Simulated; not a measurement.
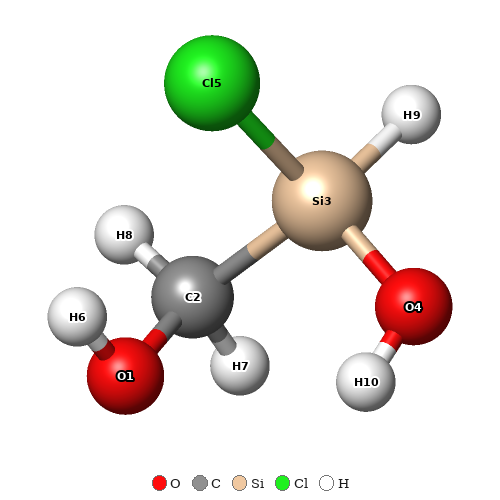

The system is CH5ClO2Si, SMILES OC[SiH](O)Cl; the picture shows the reference structure. First axis: dihedral H6–O1–C2–Si3. Second axis: dihedral O1–C2–Si3–O4. Nothing is relaxed (all other coordinates rigid). Grid: 9 × 9 points. Points are written as (first, second). Energies are in eV, from the relaxed molecule at the same level. Energies and slopes of some neighbouring points disagree (a jump in structure or state, or too coarse a mesh). Computed with RKS CAM-B3LYP-D4/def2-SVP.

Its coordinates:

```xyz
10

O     0.5563    0.6187   -1.4368
C     0.7193    0.7787   -0.0312
Si   -0.4442   -0.4513    0.7839
O    -0.1183   -1.9469    0.1762
Cl   -2.3346    0.1837    0.1728
H    -0.3358    0.9151   -1.6636
H     1.7651    0.5219    0.2025
H     0.5698    1.8241    0.2972
H    -0.4357   -0.5448    2.2565
H     0.1413   -1.9505   -0.7547
```

Range: dihedral H6–O1–C2–Si3 from −180 to 140°; dihedral O1–C2–Si3–O4 from −180 to 140°.

Predict the map.

Answer. The lowest grid point is at (60°, 60°), 0.006 eV from the relaxed molecule at the same level. Some other grid points that lie below all their computed neighbours, which need not make them true minima: (−180°, 20°) (0.102 eV higher); (−180°, −60°) (0.169 eV higher); (−60°, −180°) (0.176 eV higher). The highest grid point, (−20°, 20°), lies 0.537 eV above the lowest.

```tsv
dihedral O1–C2–Si3–O4 ↓, dihedral H6–O1–C2–Si3 →	−180	−140	−100	−60	−20	20	60	100	140
140	0.329	0.387	0.398	0.309	0.326	0.384	0.369	0.381	0.362
100	0.343	0.398	0.470	0.459	0.416	0.307	0.254	0.350	0.384
60	0.140	0.183	0.274	0.366	0.408	0.200	0.006	0.083	0.156
20	0.108	0.148	0.190	0.268	0.543	0.505	0.204	0.120	0.122
−20	0.178	0.219	0.257	0.261	0.311	0.403	0.372	0.302	0.241
−60	0.175	0.201	0.242	0.270	0.355	0.278	0.183	0.223	0.226
−100	0.258	0.300	0.341	0.361	0.439	0.430	0.311	0.302	0.297
−140	0.288	0.310	0.350	0.386	0.488	0.444	0.336	0.343	0.344
−180	0.219	0.237	0.225	0.182	0.314	0.376	0.266	0.256	0.255
```

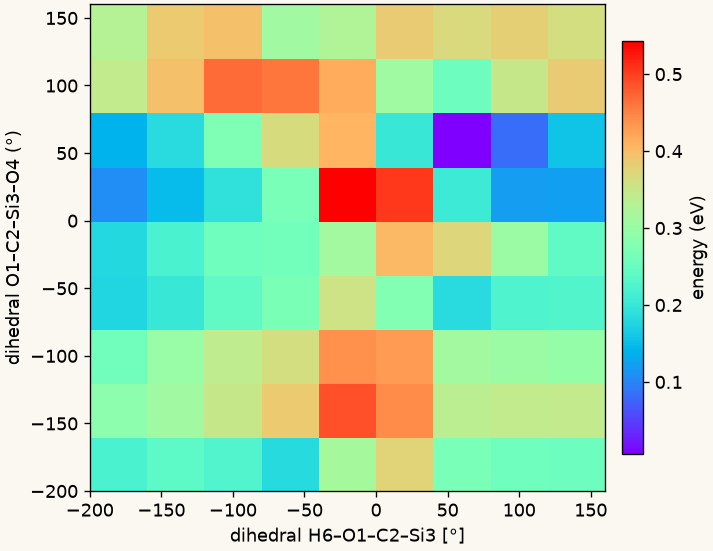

The picture shows one coloured cell a grid point.

The whole map (81 points run) took 8.8 min on 1 thread of Arm Neoverse V2 (shared host).
